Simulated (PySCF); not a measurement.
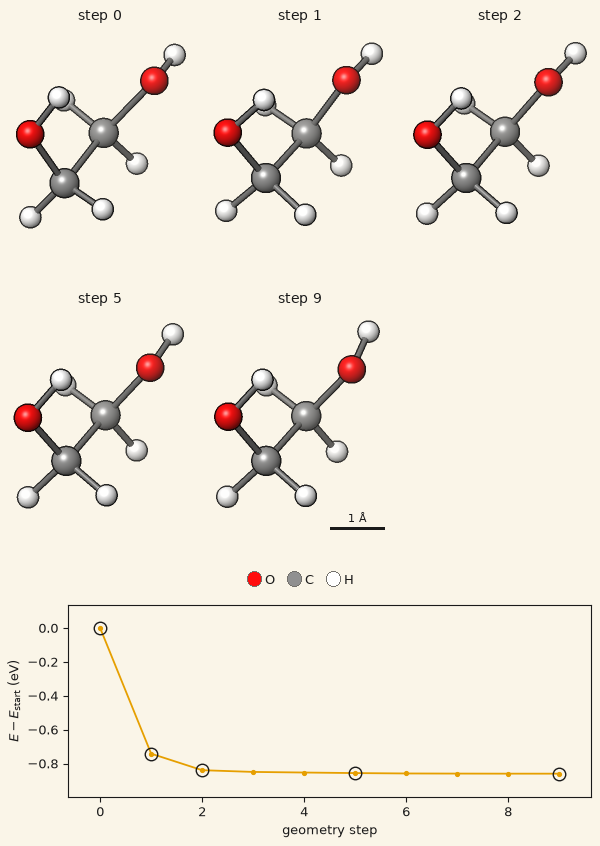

Frames of a relaxation of C₂H₆O₂, marked on the history of the run. Style: ball-and-stick. Shown from a free direction.

The start comes from MMFF94s. Its atoms were then displaced at random by about 0.03 Å.

Level of theory: PBE0-D3(BJ)/def2-SVP geometry optimisation, gas phase (PySCF 2.14.0, density-fitted response routines). 

What happens along the run?

The largest move after the best rigid fit is that of an H atom, 0.19 Å. By element the largest moves are H 0.19 Å, O 0.11 Å, C 0.11 Å. Some distances before and after: C–O 1.526 → 1.409 Å, C–H 1.013 → 1.110 Å, C–C 1.567 → 1.512 Å, C–H 1.054 → 1.102 Å. Among the angles between lasting bonds that change: C–O–H 115.7° → 105.0°, C–C–O 102.5° → 110.8°, H–C–H 114.7° → 107.3°. The energy falls by 0.860 eV in 9 geometry steps. From step 0 to 1: O and H atoms move most (0.15 Å), energy −0.741 eV. From step 1 to 2: an H atom moves most (0.08 Å), energy −0.098 eV. From step 2 to 5: an H atom moves most (0.07 Å), energy −0.017 eV. From step 5 to 9: an H atom moves most (0.10 Å), energy −0.003 eV.

The PBE0-D3(BJ)/def2-SVP geometry optimisation behind this (10 atoms in its input) needed 22 s of wall time on one thread of Intel Xeon Platinum 8375C, with a peak memory of 0.36 GiB. The host was shared with other jobs, which can slow a run.
